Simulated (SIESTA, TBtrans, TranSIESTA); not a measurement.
# Transport through 2 layers of Al in Cu(100), on the host's in-plane sites (partly relaxed at zero bias, lead layers held), part 2 of 4

Aim: how much does the transmission of 2 layers of Al in Cu(100), on the host's in-plane sites (partly relaxed at zero bias, lead layers held) hang on the level of theory, and what does each level cost? The current runs along the third cell vector; the first and last atoms are layers of the leads.

SIESTA 5.4.2, TranSIESTA 5.4.2 and TBtrans 5.4.2; PBE, numerical atomic orbitals (DZP), PseudoDojo norm-conserving files converted to PSML; periodic bulk run (the session's first sound run).

So far. Step 2 (Relaxing the channel): One of the self-consistent cycles on the way hit its cap; the geometry one move past that of the least force is carried on. Step 3 (Bulk run of the lead): SIESTA lists orbital radii in bohr. The longest on the lead's atoms, 6.29 bohr, is 3.33 Å, so two such orbitals overlap up to 6.66 Å; the nearest atoms of layers two apart are 9.28 Å apart. The projectors of the pseudopotentials let the Hamiltonian reach a little farther than the overlap.

In doubt: a PseudoDojo file used here is known to give poor structures and forces, which bears on pressures, cells, forces and phonons.

### 4. The junction at zero bias

This step: PBE, numerical atomic orbitals (DZP), PseudoDojo norm-conserving files converted to PSML; open system by non-equilibrium Green functions (TranSIESTA 5.4.2).

System of this step: 2 layers of Al in Cu(100), on the host's in-plane sites as built, then partly relaxed. The cell holds 14 atoms: 12 Cu and 2 Al. Cell: a = 2.574 Å, b = 2.574 Å, c = 26.817 Å, α = 90.0°, β = 90.0°, γ = 90.0°. Regions: left electrode layer, 4 atoms (4 Cu); scattering region, 6 atoms (4 Cu and 2 Al); right electrode layer, 4 atoms (4 Cu). The structure's axis is c.

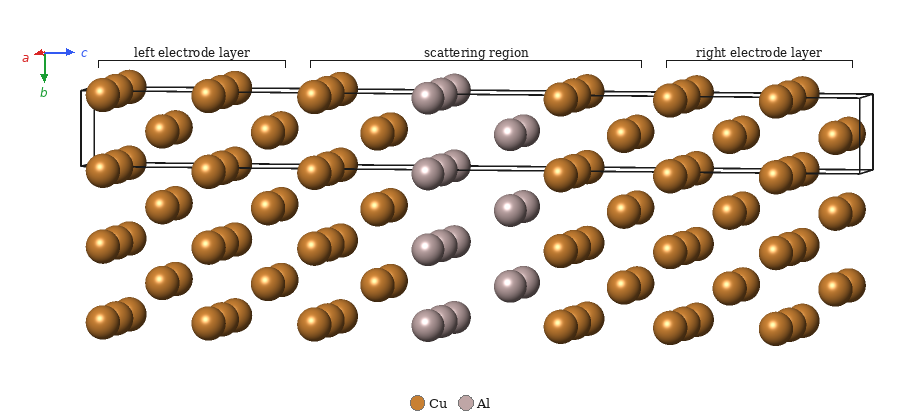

The cell of this step (copper orange, aluminium light grey). 2×3×1 cells are drawn. Some periodic images of atoms are drawn too.

Now the junction itself. A periodic cycle gives a start, then the density is found from Green functions with open boundaries, summed on a complex contour that starts below the deepest valence shell.

DEV.fdf reads:

```
SystemLabel DEV
NumberOfAtoms 14
NumberOfSpecies 2
%block ChemicalSpeciesLabel
  1 29 Cu
  2 13 Al
%endblock ChemicalSpeciesLabel
LatticeConstant 1.0 Ang
%block LatticeVectors
  2.573869 0.000000 0.000000
  0.000000 2.573869 0.000000
  0.000000 0.000000 26.816698
%endblock LatticeVectors
AtomicCoordinatesFormat Ang
%block AtomicCoordinatesAndAtomicSpecies
  0.000000 0.000000 0.910000 1
  1.286934 1.286934 2.730000 1
  0.000000 0.000000 4.550000 1
  1.286934 1.286934 6.370000 1
  0.000000 0.000000 8.191225 1
  1.286934 1.286934 10.138176 1
  0.000000 0.000000 12.102962 2
  1.286934 1.286934 14.713720 2
  0.000000 0.000000 16.678540 1
  1.286934 1.286934 18.625475 1
  0.000000 0.000000 20.446698 1
  1.286934 1.286934 22.266698 1
  0.000000 0.000000 24.086698 1
  1.286934 1.286934 25.906698 1
%endblock AtomicCoordinatesAndAtomicSpecies
XC.Functional GGA
XC.Authors PBE
PAO.BasisSize DZP
PAO.EnergyShift 0.01 Ry
PAO.SplitNorm 0.15
Mesh.Cutoff 300 Ry
ElectronicTemperature 300 K
Spin non-polarized
MaxSCFIterations 200
SCF.MustConverge true
SCF.DM.Tolerance 0.002
SCF.H.Tolerance 0.03 eV
TS.SCF.DM.Tolerance 0.0001
TS.SCF.H.Tolerance 2.205e-04 Ry
SCF.Mixer.Method Pulay
SCF.Mixer.Weight 0.05
SCF.Mixer.History 10
WriteMullikenPop 1
%block kgrid.MonkhorstPack
  10 0 0 0.0
  0 10 0 0.0
  0 0 2 0.0
%endblock kgrid.MonkhorstPack
%block TS.Elecs
  Left
  Right
%endblock TS.Elecs
%block TS.Elec.Left
  HS ELEC.TSHS
  DM-init bulk
  chemical-potential Left
  semi-inf-direction -A3
  electrode-position 1
  bulk true
  Eta 0.0001 eV
  Out-of-core true
  tbt.Out-of-core false
%endblock TS.Elec.Left
%block TS.Elec.Right
  HS ELEC.TSHS
  DM-init bulk
  chemical-potential Right
  semi-inf-direction +A3
  electrode-position end -1
  bulk true
  Eta 0.0001 eV
  Out-of-core true
  tbt.Out-of-core false
%endblock TS.Elec.Right
%block TS.ChemPots
  Left
  Right
%endblock TS.ChemPots
%block TS.ChemPot.Left
  mu V/2
  contour.eq
    begin
      C-Left
      T-Left
    end
%endblock TS.ChemPot.Left
%block TS.Contour.C-Left
  part circle
  from -130.0 eV + V/2 to -10 kT + V/2
  points 40
  method g-legendre
%endblock TS.Contour.C-Left
%block TS.Contour.T-Left
  part tail
  from prev to inf
  points 10
  method g-fermi
%endblock TS.Contour.T-Left
%block TS.ChemPot.Right
  mu -V/2
  contour.eq
    begin
      C-Right
      T-Right
    end
%endblock TS.ChemPot.Right
%block TS.Contour.C-Right
  part circle
  from -130.0 eV - V/2 to -10 kT - V/2
  points 40
  method g-legendre
%endblock TS.Contour.C-Right
%block TS.Contour.T-Right
  part tail
  from prev to inf
  points 10
  method g-fermi
%endblock TS.Contour.T-Right
TS.Elecs.Neglect.Principal true
TS.Contours.Eq.Pole 2.5 eV
%block TS.Contours.nEq
  neq
%endblock TS.Contours.nEq
%block TS.Contour.nEq.neq
  part line
  from -|V|/2 - 5 kT to |V|/2 + 5 kT
  delta 0.02 eV
  method mid-rule
%endblock TS.Contour.nEq.neq
Diag.ParallelOverK true
SaveElectrostaticPotential true
DM.UseSaveDM true
SolutionMethod transiesta
TS.Voltage 0 eV
TS.SCF.dQ.Converge false
TS.Contours.nEq.Eta 0.005 eV
```

Run with:

```
> OMP_NUM_THREADS=1 mpirun -n 4 siesta DEV.fdf > dzp.scf0.out
```

The log of the run:

```text
[set-up: chosen lines alone; mixer, timer, moment and ruler lines and repeats of a warning are left out throughout]
                           *  WELCOME TO SIESTA  *
reinit: Reading from file DEV.fdf
reinit: System Label: DEV
Semicore shell(s) with  8 electrons included in the valence for Cu
# WARNING: This information might be incomplete!
siesta: System type = bulk
initatomlists: Number of atoms, orbitals, and projectors:     14   254   252
redata: Spin configuration                          = none
redata: Mesh Cutoff                                 =   300.0000 Ry
redata: Max. number of SCF Iter                     =      200
Total number of electrons:   234.000000
siesta: k-grid: Number of k-points = 116
Electrode: Left has very few k-points in the semi-infinite direction, at least 20 is recommended.
ts: Voltage                                         =    0.0000 Volts
ts: Electronic temperature                          =  300.000000 K
ts: Solution method                                 =    BTD
ts:           >> Electrodes <<
ts: >> Left
ts:   Semi-infinite direction for electrode         = negative wrt. E3
ts:   Chemical shift                                =    0.000000 eV
ts:   Electronic temperature                        =  300.000000 K
ts:   Bulk H, S in electrode region                 =    T
ts: >> Right
ts:   Semi-infinite direction for electrode         = positive wrt. E3
ts:   Chemical shift                                =    0.000000 eV
ts:   Electronic temperature                        =  300.000000 K
ts:   Bulk H, S in electrode region                 =    T
ts:            >> Residual contour <<
ts:    Number of poles                              =   16
ts:          >> Equilibrium contour <<
 Left principal cell is perfect!
 Right principal cell is perfect!
Attempting to read DM, EDM from TSDE file... Failed...
Attempting to read DM from file... Failed...
transiesta: Initialization run using siesta
InitMesh: MESH = 30 x 30 x 288 = 259200
InitMesh: Mesh cutoff (required, used) =   300.000   318.769 Ry
[...]
iscf     Eharris(eV)        E_KS(eV)     FreeEng(eV)     dDmax    Ef(eV) dHmax(eV)
   scf:    1   -56385.868179   -60166.426988   -60166.504285  3.097389  3.265407614.808382
   scf:    2    31436.019548   -34352.870539   -34352.882554 12.379393 17.765169**********
   scf:    3   -68638.936888   -61229.645023   -61229.671214 12.769261  3.237770403.808325
   scf:    4   -61603.808238   -61913.174824   -61913.193469  0.340226  1.767786 77.826216
   scf:    5   -61928.399340   -61957.749456   -61957.769683  0.223502  1.586965 63.311414
   scf:    6   -61799.912041   -61933.257893   -61933.273686  0.212251  0.230136109.383184
   scf:    7   -61963.150967   -62009.760914   -62009.773533  0.579496 -0.599508 62.467064
   scf:    8   -62003.762831   -62009.724960   -62009.737670  0.218745 -1.066680 67.996308
   scf:    9   -62025.884400   -62025.623200   -62025.636377  0.024573 -1.664696  4.100807
   scf:   10   -62022.950553   -62024.799007   -62024.814375  0.005992 -1.850549 15.877994
   scf:   11   -62025.463996   -62025.169710   -62025.183869  0.004082 -1.893851 12.606256
   scf:   12   -62025.839413   -62025.543140   -62025.556657  0.002368 -1.884471  8.114139
   scf:   13   -62025.853444   -62025.727514   -62025.740797  0.006687 -1.925150  4.677291
   scf:   14   -62024.699897   -62025.552037   -62025.564296  0.013791 -1.834434  8.844928
   scf:   15   -62025.894608   -62025.823056   -62025.835583  0.008112 -1.914979  1.421638
   scf:   16   -62025.780339   -62025.804910   -62025.817352  0.002962 -1.915674  2.701054
   scf:   17   -62025.835444   -62025.829499   -62025.842064  0.007560 -1.966571  0.431682
   scf:   18   -62025.830356   -62025.830427   -62025.842988  0.002653 -1.972122  0.087472
   scf:   19   -62025.827035   -62025.829225   -62025.841799  0.004206 -1.989763  0.621708
   scf:   20   -62025.824842   -62025.829640   -62025.842066  0.003247 -1.980588  0.567888
   scf:   21   -62025.830809   -62025.830915   -62025.843353  0.003389 -1.995146  0.031408
   scf:   22   -62025.830935   -62025.830927   -62025.843354  0.000750 -1.996501  0.048123
   scf:   23   -62025.830954   -62025.830944   -62025.843363  0.000364 -1.997341  0.010342
SCF Convergence by DM+H criterion
max |DM_out - DM_in|         :     0.0003641835
max |H_out - H_in|      (eV) :     0.0103417051
SCF cycle converged after 23 iterations
[...]
*  WELCOME TO TRANSIESTA  *
[...]
transiesta: Initializing bulk DM in electrodes.
[...]
transiesta: Charge distribution, target =    234.00000
Total charge                  [Q]  :    233.96983
Device                        [D]  :     81.60454
Left                          [E1] :    75.65103
Left                 / device [C1] :     0.35713
Right                         [E2] :    75.65103
Right                / device [C2] :     0.35713
Other                         [O]  :      0.34897
Excess charge                [dQ]  : -3.01729E-02
ts-q:         D        E1        C1        E2        C2         dQ
[... further lines left out ...]
ts-q:    81.614    75.651     0.321    75.651     0.343 -0.716E-01
ts-scf:    8   -73679.034349   -73677.342998   -73677.342998  0.016412 -1.997341  2.415462
ts-q:    81.617    75.651     0.355    75.651     0.361 -0.165E-01
ts-scf:    9   -73678.793982   -73678.064700   -73678.064700  0.010785 -1.997341  0.681056
ts-q:    81.621    75.651     0.362    75.651     0.366  0.830E-04
ts-scf:   10   -73678.468643   -73678.264195   -73678.264195  0.002878 -1.997341  0.259625
ts-q:    81.628    75.651     0.353    75.651     0.354 -0.137E-01
ts-scf:   11   -73677.589300   -73677.930930   -73677.930930  0.003611 -1.997341  0.297247
ts-q:    81.623    75.651     0.359    75.651     0.357 -0.100E-01
ts-scf:   12   -73678.215770   -73678.072939   -73678.072939  0.001577 -1.997341  0.308111
ts-q:    81.625    75.651     0.361    75.651     0.364  0.496E-03
ts-scf:   13   -73678.369812   -73678.220459   -73678.220459  0.002829 -1.997341  0.176489
ts-q:    81.626    75.651     0.365    75.651     0.368  0.992E-02
ts-scf:   14   -73678.529719   -73678.374297   -73678.374297  0.001254 -1.997341  0.340408
ts-q:    81.624    75.651     0.362    75.651     0.362  0.179E-03
ts-scf:   15   -73678.096713   -73678.237427   -73678.237427  0.002325 -1.997341  0.011055
ts-q:    81.624    75.651     0.363    75.651     0.363  0.741E-03
ts-scf:   16   -73678.270481   -73678.253870   -73678.253870  0.000098 -1.997341  0.013993
ts-q:    81.625    75.651     0.364    75.651     0.365  0.547E-02
ts-scf:   17   -73678.393102   -73678.322957   -73678.322957  0.000897 -1.997341  0.138019
ts-q:    81.624    75.651     0.363    75.651     0.363  0.785E-03
ts-scf:   18   -73678.195872   -73678.260191   -73678.260191  0.000970 -1.997341  0.004601
ts-q:    81.624    75.651     0.363    75.651     0.363  0.699E-03
ts-scf:   19   -73678.263422   -73678.261820   -73678.261820  0.000088 -1.997341  0.001702
SCF Convergence by DM+H criterion
max |DM_out - DM_in|         :     0.0000877347
max |H_out - H_in|      (eV) :     0.0017015140
     Q(TS) - Q(dev)          :     0.0006991561
SCF cycle converged after 19 iterations
[...]
siesta: E_KS(eV) =           -62025.7303
[...]
Max    0.403328    constrained
[...]
Max    0.403328    constrained
[...]
transiesta: Charge distribution, target =    234.00000
Total charge                  [Q]  :    234.00070
Device                        [D]  :     81.62435
Left                          [E1] :    75.65103
Left                 / device [C1] :     0.36265
Right                         [E2] :    75.65103
Right                / device [C2] :     0.36266
Other                         [O]  :      0.34897
Excess charge                [dQ]  :  6.99156E-04
[...]
siesta: Final energy (eV):
siesta:  Band Struct. =   -8652.169817
siesta:       Kinetic =   28424.403584
siesta:       Hartree =   60067.772656
siesta:         Edftu =       0.000000
siesta:       Eso     =       0.000000
siesta:    Ext. field =       0.000000
siesta:         Exch. =   -7277.793558
siesta:         Corr. =    -391.780455
siesta:     Bulk bias =       0.000000
siesta:   Exch.-corr. =   -7669.574014
siesta:  Ion-electron = -149283.549592
siesta:       Ion-ion =    6435.217115
siesta:       Ekinion =       0.000000
siesta: D3 dispersion =       0.000000
siesta:         Total =  -62025.730251
ts:         E-dN  =       0.000000
ts:     Band Stru =   -2915.213014
ts:       Kinetic =    9508.088289
ts:      Ion-elec = -142019.765866
ts:         Total =  -73678.261820
siesta:         Fermi =      -1.997341
siesta: Atomic forces (eV/Ang):
siesta:      1   -0.000000   -0.000000   -0.008324
siesta:      2    0.000000    0.000000    0.005040
siesta:      3   -0.000000    0.000000    0.045609
siesta:      4    0.000001    0.000001   -0.093178
siesta:      5   -0.000001   -0.000000    0.403328
siesta:      6   -0.000001   -0.000000    0.038453
siesta:      7    0.000001   -0.000001    0.284807
siesta:      8    0.000002    0.000000   -0.284719
siesta:      9   -0.000002   -0.000002   -0.038595
siesta:     10    0.000001    0.000002   -0.403062
siesta:     11    0.000001   -0.000000    0.092966
siesta:     12    0.000000    0.000001   -0.045601
siesta:     13   -0.000000   -0.000000   -0.005042
siesta:     14    0.000001    0.000001    0.008319
siesta: ----------------------------------------
siesta:    Tot    0.000002    0.000002   -0.000000
[...]
WARNING: BASIS_ENTHALPY and BASIS_HARRIS_ENTHALPY files are deprecated. They will be removed in future releases.
[...]
Mulliken Atomic Populations:
Atom #   charge [q] valence [e]  Species
     1    -0.000001   19.000001  Cu
     2    -0.000003   19.000003  Cu
     3     0.000302   18.999698  Cu
     4    -0.007141   19.007141  Cu
     5    -0.056350   19.056350  Cu
     6     0.328069   18.671931  Cu
     7    -0.265223    3.265223  Al
     8    -0.265216    3.265216  Al
     9     0.328057   18.671943  Cu
    10    -0.056346   19.056346  Cu
    11    -0.007145   19.007145  Cu
    12     0.000304   18.999696  Cu
    13    -0.000005   19.000005  Cu
    14     0.000001   18.999999  Cu
--------------------
 Total    -0.000699
[...]
Job completed
Job completed
```

It took 3.1 min on 4 MPI ranks of Arm Neoverse V1, shared host; peak memory 0.93 GiB.

This step gave:

```
orbitals                         : 254
excess charge of the open region : 6.99e-4 e
```

The open region is not held to a fixed charge; it ends 7.0e-4 electron over neutrality, which is small.

### 5. T(E) at 0 V

This step: PBE, numerical atomic orbitals (DZP), PseudoDojo norm-conserving files converted to PSML; open system by non-equilibrium Green functions (TBtrans 5.4.2).

With the Hamiltonian fixed, the transmission follows on an energy grid along the real axis; no further self-consistency is needed.

TBT.fdf reads:

```
TS.Voltage 0 eV
%block TBT.k
  20 0 0 0.0
  0 20 0 0.0
  0 0 1 0.0
%endblock TBT.k
%block TBT.Contour.line
  from -0.62 eV to 0.62 eV
  delta 0.04 eV
  method mid-rule
%endblock TBT.Contour.line
TBT.T.Bulk true
TBT.DOS.Gf true
TBT.T.Eig 0
TBT.Elecs.Eta 0.0001 eV
%include DEV.fdf
```

Run with:

```
> OMP_NUM_THREADS=1 mpirun -n 4 tbtrans TBT.fdf > dzp.tbt0.out
```

The log of the run:

```text
[set-up: chosen lines alone; mixer, timer, moment and ruler lines and repeats of a warning are left out throughout]
                           *  WELCOME TO TBtrans  *
reinit: Reading from file TBT.fdf
reinit: System Label: DEV
tbt: Number of transport k-points = 202
tbt: Electronic temperature (reference)             =  300.0000 K
tbt: No applied bias
tbt:           >> Electrodes <<
tbt: >> Left
tbt:   Chemical shift                               =    0.000000 eV
tbt:   Electronic temperature                       =  300.000000 K
tbt:   Electrode self-energy imaginary Eta          =  0.1000E-03 eV
tbt: >> Right
tbt:   Chemical shift                               =    0.000000 eV
tbt:   Electronic temperature                       =  300.000000 K
tbt:   Electrode self-energy imaginary Eta          =  0.1000E-03 eV
ts:              >> TBtrans contour <<
 Left principal cell is perfect!
 Right principal cell is perfect!
Region (6): [A]-device
  [ 5 -- 10 ]
  [ 1 -- 4 ]
  [ 5 -- 8 ]
  [ 11 -- 14 ]
  [ 7 -- 10 ]
Region (3): [TRI] device region
tbt: [memory] sum of electrode and sparse: 5.600 MB
tbt: Estimated file size of DEV.TBT.nc: 6.151 MB
[...]
Currents (ensure entire Fermi function window):
Left -> Right, V [V] / I [A]:  0.00000     V /  0.00000     A
Left -> Right, V [V] / P [W]:  0.00000     V /  0.00000     W
```

Wall time 91 s (4 MPI ranks); peak memory 0.18 GiB.

Numbers from this step:

```
transmission at the Fermi level : 0.7159
open channels of the lead       : 0.8922
conductance                     : 0.7236 G₀
conductance per area            : 8.46e14 S/m²
```

One spin. The transmission by energy, zero at the Fermi level:

```csv
energy (eV),transmission
-0.600,0.633
-0.520,0.643
-0.400,0.630
-0.320,0.671
-0.240,0.694
-0.120,0.710
-0.040,0.728
0.000,0.716
0.040,0.720
0.120,0.768
0.240,0.781
0.320,0.776
0.400,0.808
0.440,0.811
0.520,0.790
0.600,0.752
```

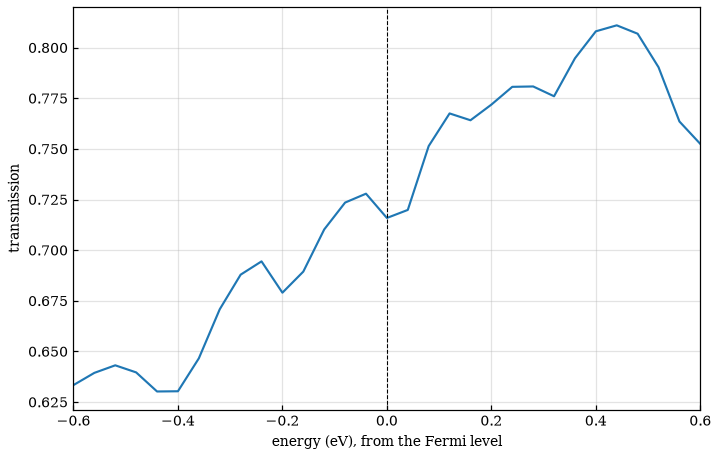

Transmission against energy.

At the mean Fermi level; k in fractions of b1, b2. Transmission by k, the first 40 of 202 rows:

```csv
k1,k2,weight,t
-0.45,0,0.005,0.9197
-0.4,0,0.005,0.998
-0.35,0,0.005,0.6399
-0.3,0,0.005,0.9296
-0.25,0,0.005,0.875
-0.2,0,0.005,0.8182
-0.15,0,0.005,0.736
-0.1,0,0.005,0.6313
-0.05,0,0.005,0.532
0,0,0.0025,0.4918
0.5,0,0.0025,1.42e-11
-0.45,0.05,0.005,0.8989
-0.4,0.05,0.005,0.9987
-0.35,0.05,0.005,0.6639
-0.3,0.05,0.005,0.936
-0.25,0.05,0.005,0.885
-0.2,0.05,0.005,0.8307
-0.15,0.05,0.005,0.7532
-0.1,0.05,0.005,0.6571
-0.05,0.05,0.005,0.5689
0,0.05,0.005,0.532
0.05,0.05,0.005,0.5689
0.1,0.05,0.005,0.6571
0.15,0.05,0.005,0.7532
0.2,0.05,0.005,0.8307
0.25,0.05,0.005,0.885
0.3,0.05,0.005,0.936
0.35,0.05,0.005,0.6639
0.4,0.05,0.005,0.9987
0.45,0.05,0.005,0.8989
0.5,0.05,0.005,4.21e-11
-0.45,0.1,0.005,0.877
-0.4,0.1,0.005,0.9961
-0.35,0.1,0.005,0.7003
-0.3,0.1,0.005,0.9507
-0.25,0.1,0.005,0.9096
-0.2,0.1,0.005,0.8635
-0.15,0.1,0.005,0.7985
-0.1,0.1,0.005,0.722
-0.05,0.1,0.005,0.6571
```

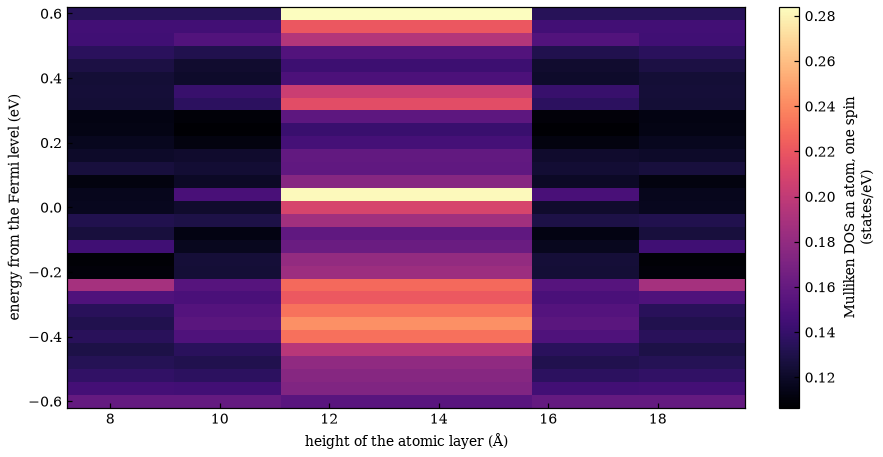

Mulliken DOS an atom, one spin over height of the atomic layer and energy from the Fermi level.

One spin. The open channels of the lead by energy, zero at the Fermi level:

```csv
energy (eV),open channels of the lead
-0.600,0.832
-0.520,0.852
-0.440,0.862
-0.400,0.882
-0.320,0.882
-0.240,0.882
-0.160,0.852
-0.120,0.892
-0.040,0.912
0.000,0.892
0.040,0.892
0.120,0.912
0.160,0.912
0.240,0.912
0.320,0.952
0.400,0.952
0.440,0.952
0.520,0.952
0.600,0.972
```

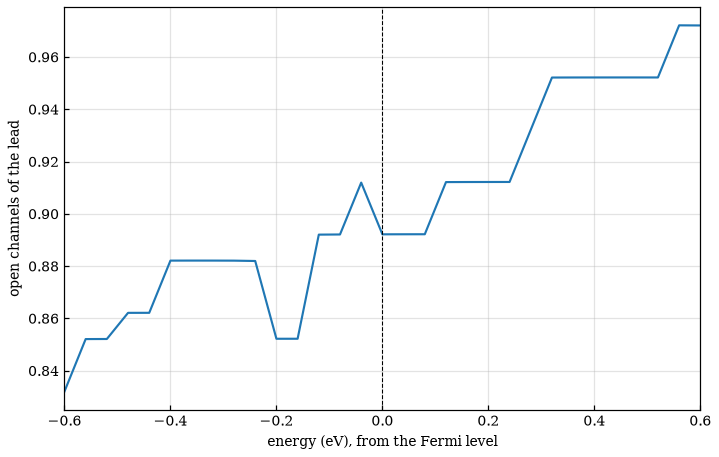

Open channels of the lead, plotted against energy.

One spin; device region. Density of states, device against energy, zero at the Fermi level; read off at these points:

```csv
energy (eV),"density of states, device (states/eV)"
-0.600,0.947
-0.520,0.897
-0.440,0.922
-0.400,1.03
-0.320,1.04
-0.240,1.14
-0.160,0.827
-0.120,0.847
-0.040,0.893
0.000,0.895
0.040,1.09
0.120,0.816
0.160,0.801
0.240,0.722
0.320,0.950
0.400,0.788
0.440,0.787
0.520,0.980
0.600,1.10
```

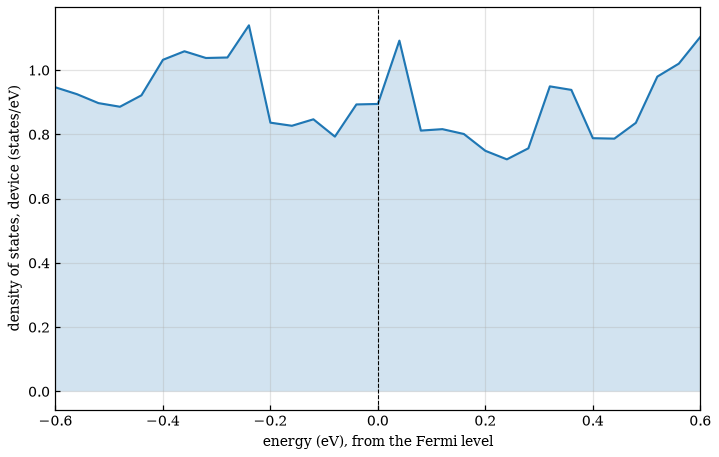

Density of states, device, plotted against energy.

The conductance is 0.724 G0. By hand: With G0 = 2e²/h = 77.48 µS, G = 0.724 × 77.48 µS = 56.1 µS, a resistance of 17.8 kΩ a cell. Per area that is a resistance of 0.00118 Ω µm², or 0.228 fΩ m² once the contact resistance of the lead's 0.8969 channels (thermal mean) is taken off.

(Continued in part 3 of 4.)

[Logs are printed without paths, hosts, clocks, repeated set-up lines and the standing remarks that a program may print on its own settings, such as how far it seeks lower states.]

[Hosts, paths, dates, database ids (printed as entryN), source tags and the programs' standing remarks are cut or masked in the printed files.]

[The hand estimate by Mott's formula is printed only where it lies within 25 % of the full integral.]
